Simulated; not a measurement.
# Screening in SiC (P6_3mc)

Wanted: ε∞ of SiC (P6_3mc) from perturbation theory, a sum over states and the RPA step of G0W0, with cost.

Calculated with an electronic-structure code; linear response on PBE, plane waves, PAW.

### Step 1. Starting point

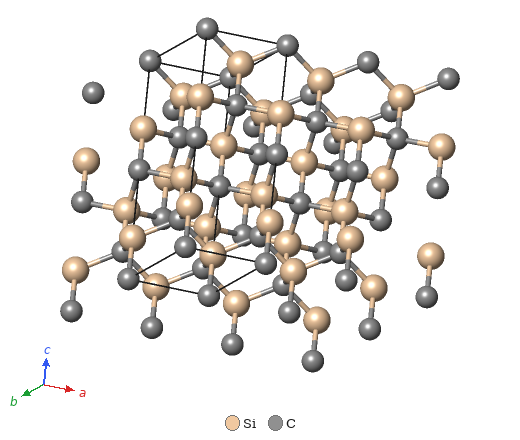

The cell as given, from a free direction (silicon light orange, carbon grey). 3×2×1 cells are drawn. Bonds to atoms that aren't drawn are left out. Some periodic images of atoms are drawn too.

The cell and positions are those that the Materials Project relaxed with its own functionals (PBE, PBE+U or r2SCAN), kept fixed. The default PAW set here is soft_2. Its files were made with PBE.

### Step 2. Response to a homogeneous field

The response to a uniform field gives ε∞, a yardstick for the screening that GW builds on its mesh.

This step: dielectric response by perturbation theory, PBE, plane waves, PAW.

The input, input.yaml:

```yaml
crystal:
  lattice:
    - [3.0756941497, 0.0, 0.0]
    - [-1.5378470748, 2.6636292679, 0.0]
    - [0.0, 0.0, 10.07064648]
  atoms:
    - { symbol: Si, position: [0.66666667, 0.33333333, 0.93784198] }
    - { symbol: Si, position: [0.33333333, 0.66666667, 0.43784198] }
    - { symbol: Si, position: [0.0, 0.0, 0.68789438] }
    - { symbol: Si, position: [0.0, 0.0, 0.18789438] }
    - { symbol: C, position: [0.66666667, 0.33333333, 0.74980259] }
    - { symbol: C, position: [0.33333333, 0.66666667, 0.24980259] }
    - { symbol: C, position: [0.0, 0.0, 0.50046005] }
    - { symbol: C, position: [0.0, 0.0, 0.00046005] }
kpoints:
  mp_grid: { grid: [9, 9, 2] }
hamiltonian:
  xc: pbe
scf:
  occupations: { method: fixed }
dielectric: {}
```

Command:

```console
> dft run input.yaml --threads 3 --pin off --max-ram 92160MiB --backend cuda --events-out ev --progress --plain --runs-dir out --devices 1 --max-vram 13GiB
```

Numbers of over 12 decimals in the logs are rounded to 6 here.

What it wrote:

```text
GPUs: using 1 of 1 available (devices: 1).
Engine: dft, x86_64-unknown-linux-gnu
Pseudopotentials: kind: paw
Pseudopotential: Si, paw, valence charge 4, recommended cutoff 420 eV (normal), Si.paw
Pseudopotential: C, paw, valence charge 4, recommended cutoff 420 eV (normal), C.paw
Functional definition: PBE
  parameter kappa = 0.804
  parameter beta = 0.066725
  exchange = pbe_x(kappa = kappa, mu = beta*pi^2/3)
  correlation = pbe_c(beta = beta)
device memory: the entry about to start is reckoned to put 1.8 GiB on a device that reports 54.1 GiB free (of which the cap on the GPU budget leaves the run 13.0 GiB)
GPU FFT provider: cuFFT
GPU libraries: cuBLAS 13.8.2, cuFFT 12.4.0, cuSOLVER 12.3.4
Crystal: 8 atoms, lattice volume = 82.504 Å³
Basis set: ecut = 420 eV, 1605 PW (Γ), exchange–correlation on 48×48×144 points (8 copies of the dense FFT grid, shifted against one another)
Bands: 24, of which v1, the nominal top of the filled ones, is band 16 counted from 1 (15 counted from 0)
Symmetry: 12 space group operations
k-points: 50 of 162 (irreducible under 2 space group operations, time reversal used)
Non-local potential: Si, projectors of the file, l = 0: 2, l = 1: 2, l = 2: 2
Non-local potential: C, projectors of the file, l = 0: 2, l = 1: 2, l = 2: 1
PAW form: soft (Blöchl's): semilocal exchange-correlation on the pseudo side does not see the compensation charge
PAW one-centre angular grid: Si, 110 points (default); XC on 64 Gauss nodes
PAW one-centre angular grid: C, 110 points (default); XC on 64 Gauss nodes
Initial density: superposition of atomic densities (neutral atoms: chi_scale 0, normalization atom), corrected by the library's trained network
Initial wavefunctions: pseudopotential atomic-orbital guess
GPU buffer pool allocated for 41472 grid points (all kernels)
GPU transforms: local potential and band sums: pruned to the plane-wave sphere, on 24×24×72
Functional: x = pbe(κ = 0.804, μ = 0.219515), c = pbe(β = 0.066725)
SCF iter   1: F=—  HF=-3548.627537 eV  |F-HF|=—  |Δ(HF+E_count)|=         —  Δρ=2.60e-3  dr2=5.94e-3  ethr=1.77e-3  ⟨swp⟩=4.3  Hψ=5605  notcnv=0  defer=282
preconditioner: auto → none  [insulator: Δε(μ)=2.313 eV  Ē_g=11.968 eV  n_scr=6 (ndim 8)  ℏωp=23.1 eV  f_vac=0.000  ε∞_Penn≈4.7]
SCF iter   2: F=—  HF=-3548.627100 eV  |F-HF|=—  |Δ(HF+E_count)|=   4.37e-4  Δρ=9.64e-4  dr2=4.39e-4  ethr=1.86e-5  ⟨swp⟩=2.5  Hψ=2468  notcnv=0  defer=300
SCF iter   3: F=—  HF=-3548.627176 eV  |F-HF|=—  |Δ(HF+E_count)|=   7.55e-5  Δρ=4.29e-4  dr2=6.40e-5  ethr=1.37e-6  ⟨swp⟩=2.0  Hψ=1734  notcnv=0  defer=300
SCF iter   4: F=—  HF=-3548.627293 eV  |F-HF|=—  |Δ(HF+E_count)|=   1.17e-4  Δρ=1.62e-4  dr2=2.32e-5  ethr=2.00e-7  ⟨swp⟩=2.0  Hψ=1815  notcnv=0  defer=271
SCF iter   5: F=—  HF=-3548.627293 eV  |F-HF|=—  |Δ(HF+E_count)|=   3.80e-7  Δρ=3.08e-5  dr2=3.75e-7  ethr=7.25e-8  ⟨swp⟩=2.2  Hψ=1673  notcnv=0  defer=200
SCF iter   6: F=—  HF=-3548.627239 eV  |F-HF|=—  |Δ(HF+E_count)|=   5.39e-5  Δρ=7.57e-6  dr2=5.94e-8  ethr=1.17e-9  ⟨swp⟩=2.0  Hψ=1897  notcnv=0  defer=154
SCF iter   7: F=—  HF=-3548.627239 eV  |F-HF|=—  |Δ(HF+E_count)|=   3.41e-8  Δρ=2.50e-6  dr2=7.49e-9  ethr=1.86e-10  ⟨swp⟩=2.1  Hψ=1656  notcnv=0  defer=154
SCF iter   8: F=—  HF=-3548.627239 eV  |F-HF|=—  |Δ(HF+E_count)|=   2.76e-9  Δρ=8.71e-7  dr2=3.83e-10  ethr=2.34e-11  ⟨swp⟩=2.0  Hψ=1591  notcnv=0  defer=154
SCF iter   9: F=-3548.627239 eV  HF=-3548.627239 eV  |F-HF|=9.55e-12  |Δ(HF+E_count)|=  8.89e-10  Δρ=9.17e-8  dr2=4.82e-12  ethr=1.00e-12  ⟨swp⟩=9.4  Hψ=5067  notcnv=0
SCF 1 converged in 9 iterations: F = -3548.627239 eV  dr2 = 4.82e-12
  greatest PAW one-centre occupation: 0.646 electrons in one spin orbital (limit 2), on the C atom at site 5 (counted from 0), in its partial waves of l = 0
the response reads at least the filled bands of the reference SCF and the lowest empty band at each k-point, and that SCF's band table does not vouch for those bands. The notice of the band table in this run's record says why
device memory: the entry about to start is reckoned to put 0.4 GiB on a device that reports 54.0 GiB free (of which the cap on the GPU budget leaves the run 13.0 GiB)
NSCF: frozen V_eff on 1 k-points
device memory: the entry about to start is reckoned to put 0.4 GiB on a device that reports 54.0 GiB free (of which the cap on the GPU budget leaves the run 13.0 GiB)
NSCF: frozen V_eff on 1 k-points
device memory: the entry about to start is reckoned to put 0.4 GiB on a device that reports 54.0 GiB free (of which the cap on the GPU budget leaves the run 13.0 GiB)
NSCF: frozen V_eff on 1 k-points
device memory: the entry about to start is reckoned to put 0.4 GiB on a device that reports 54.0 GiB free (of which the cap on the GPU budget leaves the run 13.0 GiB)
NSCF: frozen V_eff on 1 k-points
device memory: the entry about to start is reckoned to put 0.1 GiB on a device that reports 54.0 GiB free (of which the cap on the GPU budget leaves the run 13.0 GiB)
device memory: the entry about to start is reckoned to put 1.4 GiB on a device that reports 54.0 GiB free (of which the cap on the GPU budget leaves the run 13.0 GiB)
DFPT response loops at Γ: preconditioner auto → Resta (q_TF=auto, 2.330 Å⁻¹)  ε∞=5.1 (no band partly filled); β = 1.00, the filter's whole step (`scf.mixing.beta` (0.50) is not read by the response loops at its default; to damp them type it under 1.00, their step now; it binds the ground state too); Broyden in place of MSR1
── the response to a field inside a basis, on 12×12×4 k-points: an SCF that follows is theirs, and a resumed run solves both again ──
device memory: the entry about to start is reckoned to put 0.3 GiB on a device that reports 56.8 GiB free (of which the cap on the GPU budget leaves the run 13.0 GiB)
GPU FFT provider: cuFFT
GPU libraries: cuBLAS 13.8.2, cuFFT 12.4.0, cuSOLVER 12.3.4
Bands: 17, of which v1, the nominal top of the filled ones, is band 16 counted from 1 (15 counted from 0)
k-points: 84 of 576 (irreducible under 4 space group operations, time reversal used)
Initial density: handed on by an earlier stage of this run
Initial wavefunctions: pseudopotential atomic-orbital guess (no wavefunctions were taken with the density)
GPU buffer pool allocated for 41472 grid points (all kernels)
GPU transforms: band sums: pruned to the plane-wave sphere, on 24×24×72
Eigensolver: Dense (84 Hₖ)
SCF iter   1: F=—  HF=-3548.615579 eV  |F-HF|=—  |Δ(HF+E_count)|=         —  Δρ=1.94e-4  dr2=7.15e-6  ethr=1.00e-1
preconditioner: auto → none  [insulator: Δε(μ)=2.375 eV  Ē_g=9.818 eV  n_scr=6 (ndim 8)  ℏωp=23.1 eV  f_vac=0.000  ε∞_Penn≈6.5]
SCF iter   2: F=—  HF=-3548.615584 eV  |F-HF|=—  |Δ(HF+E_count)|=   4.97e-6  Δρ=9.42e-5  dr2=1.65e-6  ethr=2.23e-8
SCF iter   3: F=—  HF=-3548.615586 eV  |F-HF|=—  |Δ(HF+E_count)|=   2.09e-6  Δρ=1.98e-5  dr2=5.09e-7  ethr=5.14e-9
SCF iter   4: F=-3548.615586 eV  HF=-3548.615586 eV  |F-HF|=4.99e-9  |Δ(HF+E_count)|=   1.25e-7  Δρ=3.98e-6  dr2=1.38e-8  ethr=1.59e-9
SCF 1 converged in 4 iterations: F = -3548.615586 eV  dr2 = 1.38e-8
device memory: the entry about to start is reckoned to put 0.1 GiB (of the 0.2 GiB reckoned in all, the device holds 0.1 GiB already) on a device that reports 61.0 GiB free (of which the cap on the GPU budget leaves the run 12.9 GiB)
device memory: the entry about to start is reckoned to put 2.2 GiB on a device that reports 63.4 GiB free (of which the cap on the GPU budget leaves the run 12.9 GiB)
DFPT response loops at Γ: preconditioner auto → Resta (q_TF=auto, 2.330 Å⁻¹)  ε∞=5.0 (no band partly filled); β = 1.00, the filter's whole step (`scf.mixing.beta` (0.50) is not read by the response loops at its default; to damp them type it under 1.00, their step now; it binds the ground state too); Broyden in place of MSR1
SCF converged after 9 iterations
Free energy (F): -3548.627239 eV
Harris-Foulkes:  -3548.627239 eV  (|F-HF|=9.55e-12)
Internal energy: -3548.627239 eV  (E = F + TS)
E sigma→0 (E₀):  -3548.627239 eV
Fermi energy:    9.587907 eV
--- Per-component energies (eV) ---
  E_band       = 115.786382
  E_kinetic    = 543.620004
  E_local      = -418.480486  (includes V_loc(G=0)·N_el)
  E_nonlocal   = 207.505034
  E_hartree    = 128.946447
  E_xc         = -422.294643
  E_vxc        = -437.851114  (∫ρ·V_xc dr)
  E_paw        = -2448.402341  (= ΣΔE_a)
  E_vpaw       = -36.900003  (= ΣTr[D̂ρ^β])
  E_aug_tail   = 0.000057  (compensation charges beyond the density's cutoff)
  E_ewald      = -1139.521310
  E_smearing   = -0.000000  (= −TS)
  E_closure    = -0.000000  (closes the sum)
  Σ components = -3548.627239   (vs F -3548.627239, Δ=0.00e0)
--- Band table (eV; the first three rows and the last of 50) ---
  k-point 0: bands = [... 12 lower, 9.0044, 9.5355, 9.5879, 9.5879, 14.6983, 15.2771, 15.8902, 15.9222, ... 4 higher]
  k-point 1: bands = [... 12 lower, 9.3816, 9.3816, 9.3816, 9.3816, 14.9068, 14.9068, 16.3647, 16.3648, ... 4 higher]
  k-point 2: bands = [... 12 lower, 8.7119, 8.8201, 9.3912, 9.4893, 14.9726, 15.6106, 15.6528, 16.2367, ... 4 higher]
  k-point 49: bands = [... 12 lower, 6.3824, 6.3824, 8.1936, 8.1936, 13.8960, 13.8960, 15.1133, 15.1133, ... 4 higher]
--- Dielectric response (ions clamped): 3 representative field directions + reference, inside a basis on a mesh of 576 k-points (Σ response iterations 12) ---
  ε∞ (high-frequency dielectric tensor):
        6.976797     0.000000     0.000000
        0.000000     6.976797    -0.000000
        0.000000    -0.000000     7.278330
  Born effective charges Z* (e; rows j = field, columns β = displacement):
    site 0:
         2.69129    0.00000    0.00000
         0.00000    2.69129   -0.00000
         0.00000   -0.00000    2.65032
    site 1:
         2.69129    0.00000    0.00000
         0.00000    2.69129   -0.00000
         0.00000   -0.00000    2.65032
    site 2:
         2.69874    0.00000    0.00000
         0.00000    2.69874   -0.00000
         0.00000   -0.00000    2.93242
    site 3:
         2.69874    0.00000    0.00000
         0.00000    2.69874   -0.00000
         0.00000   -0.00000    2.93242
    site 4:
        -2.71693   -0.00000   -0.00000
        -0.00000   -2.71693    0.00000
        -0.00000    0.00000   -2.75482
    site 5:
        -2.71693   -0.00000   -0.00000
        -0.00000   -2.71693    0.00000
        -0.00000    0.00000   -2.75482
    site 6:
        -2.67310   -0.00000   -0.00000
        -0.00000   -2.67310    0.00000
        -0.00000    0.00000   -2.82792
    site 7:
        -2.67310   -0.00000   -0.00000
        -0.00000   -2.67310    0.00000
        -0.00000    0.00000   -2.82792
  Z* charge neutrality: 3.164e-3 e pre-enforcement
  solved inside a basis spanned on kpoints, on 12×12×4 k-points, its susceptibility summed on 14×14×4: ε∞ is read to err by 2.5e-2, Z* by 1.2e-2 e (field_mesh: kpoints solves on kpoints); Z* is corrected for what the basis lacks
```

Elapsed: 32 s, on 1 × NVIDIA H100 80GB HBM3 (shared by 6 runs) with 3 threads of AMD EPYC 7R13 (Zen 3), shared host; peak memory 2.1 GiB; 53 s of CPU time.

In the SCF lines HF is the Harris–Foulkes energy and dr2 the Hartree energy of the density residual, in eV; the loop may stop once dr2 is under the threshold and the program's other checks hold. Hψ counts applications of the Hamiltonian.

This step gave:

- stated error of ε∞: 0.025

One over ε∞ averages 0.14, under the quarter of exact exchange in PBE0, which by this rule of thumb may open the gap too far.

High-frequency dielectric tensor:

```
6.98 0.00 0.00
0.00 6.98 0.00
0.00 0.00 7.28
```

Born effective charge (e), principal values of the symmetric part by kind of site:

```
atom  atoms with these values    low  middle   high   mean
 Si1                        2   2.65    2.69   2.69   2.68
 Si3                        2   2.70    2.70   2.93   2.78
  C5                        2  -2.75   -2.72  -2.72  -2.73
  C7                        2  -2.83   -2.67  -2.67  -2.72
```

In full for Si1:

```
2.69 0.00 0.00
0.00 2.69 0.00
0.00 0.00 2.65
```

### Step 3. Independent-particle spectrum

The independent-particle spectrum shows where the oscillator strength lies, before excitons and local fields.

This step: independent-particle optics on PBE, plane waves, PAW.

input.yaml: that of step 2 with these lines changed.

```diff
@@ -15,3 +15,3 @@
 kpoints:
-  mp_grid: { grid: [9, 9, 2] }
+  mp_grid: { grid: [12, 12, 2] }
 hamiltonian:
@@ -20,2 +20,4 @@
   occupations: { method: fixed }
-dielectric: {}
+  n_extra_bands: 56
+output:
+  optics: { e_range: [0, 25], de: 0.1, sigma: 0.2 }
```

What it wrote:

```text
[...]
GPUs: using 1 of 1 available (devices: 1).
[...]
GPU FFT provider: cuFFT
GPU libraries: cuBLAS 13.8.2, cuFFT 12.4.0, cuSOLVER 12.3.4
Crystal: 8 atoms, lattice volume = 82.504 Å³
Basis set: ecut = 420 eV, 1605 PW (Γ)
Bands: 72, of which v1, the nominal top of the filled ones, is band 16 counted from 1 (15 counted from 0)
Symmetry: 12 space group operations
[...]
k-points: 38 of 288
[...]
GPU buffer pool allocated for 41472 grid points (all kernels)
[...]
SCF iter   1: F=—  HF=-3548.628565 eV  |F-HF|=—  |Δ(HF+E_count)|=         —  Δρ=2.67e-3  dr2=6.27e-3  ethr=1.77e-3  ⟨swp⟩=4.2  Hψ=9955  notcnv=0  defer=2042
[...]
SCF iter   9: F=-3548.628035 eV  HF=-3548.628035 eV  |F-HF|=6.82e-12  |Δ(HF+E_count)|=  4.64e-10  Δρ=9.75e-8  dr2=5.42e-12  ethr=1.00e-12  ⟨swp⟩=10.5  Hψ=19710  notcnv=0
SCF 1 converged in 9 iterations: F = -3548.628035 eV  dr2 = 5.42e-12
[...]
Optics k sum: 0 of 38 k-points
Optics k sum: 2 of 38 k-points
[...]
Optics k sum: 38 of 38 k-points
[...]
SCF converged after 9 iterations
Free energy (F): -3548.628035 eV
[...]
Internal energy: -3548.628035 eV  (E = F + TS)
E sigma→0 (E₀):  -3548.628035 eV
Fermi energy:    9.587671 eV
[...]
--- Band table (eV; the first three rows and the last of 38) ---
  k-point 0: bands = [... 12 lower, 9.0041, 9.5353, 9.5877, 9.5877, 14.6981, 15.2770, 15.8900, 15.9220, ... 52 higher]
  k-point 1: bands = [... 12 lower, 9.3814, 9.3814, 9.3814, 9.3814, 14.9067, 14.9067, 16.3646, 16.3646, ... 52 higher]
  k-point 2: bands = [... 12 lower, 8.8310, 9.1336, 9.4546, 9.5369, 15.0353, 15.5795, 15.8104, 16.1043, ... 52 higher]
  k-point 37: bands = [... 12 lower, 6.8335, 6.8335, 7.1356, 7.1356, 12.8305, 12.8305, 16.2777, 16.2777, ... 52 higher]
```

The job ended after 55 s (1 × NVIDIA H100 80GB HBM3 (shared by 6 runs) with 3 threads; peak memory 1.5 GiB).

This step gave:

```yaml
eps_infinity_without_local_fields_xx_yy_zz: 7.216, 7.216, 7.508
electrons_in_the_f_sum_xx_yy_zz: 27.66, 27.66, 27.65
bands_in_the_explicit_sum_the_static_value_is_completed_to_all_bands: 72
```

The sum gives ε∞ = 7.22 and 7.51 without local fields.

The ε₂ has structure finer than the step of the table below, so its rows give means over 2.5 eV, whole bins alone (the curve runs from 0 to 25 eV). Peaks (eV: height): xx=yy 6.80: 19.5; zz 5.60: 12.3, 7.70: 17.1.

Independent particles, no local fields, Gaussian width 0.2 eV. ε₂ against photon energy; means over each step:

```
photon energy (eV)    xx=yy       zz
               2.5  0.00607  0.00344
               5.0     4.79     6.18
               7.5     14.8     14.6
              10.0     6.58     5.95
              12.5     2.37     2.35
              15.0     1.10     1.08
              17.5    0.512    0.511
              20.0    0.263    0.292
              22.5    0.208    0.204
```

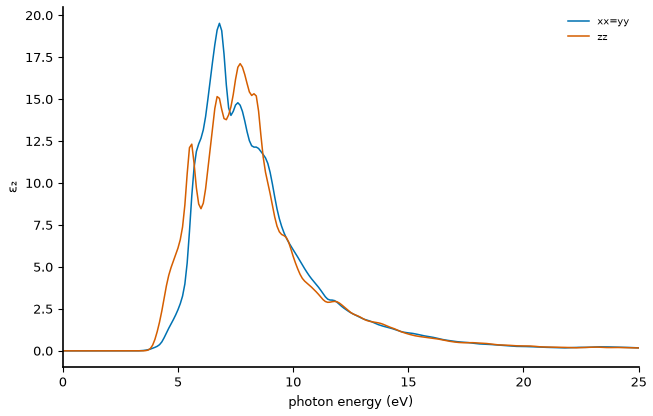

ε₂, plotted against photon energy.

[end of part 1 of 2]

[Paths, hosts, dates, memory and timing lines, banners, echoed tables and standing remarks are left out of the program output.]

[Logs are printed without paths, hosts, clocks, repeated set-up lines and the standing remarks that a program may print on its own settings, such as how far it seeks lower states.]

[Runs of the session that timed out or met a known fault of the program may be left out.]

[Cells called generated may have been cut or substituted from an entry of the Crystallography Open Database or the Materials Project.]

[Hosts, paths, dates, database ids (printed as entryN), source tags and the programs' standing remarks are cut or masked in the printed files.]
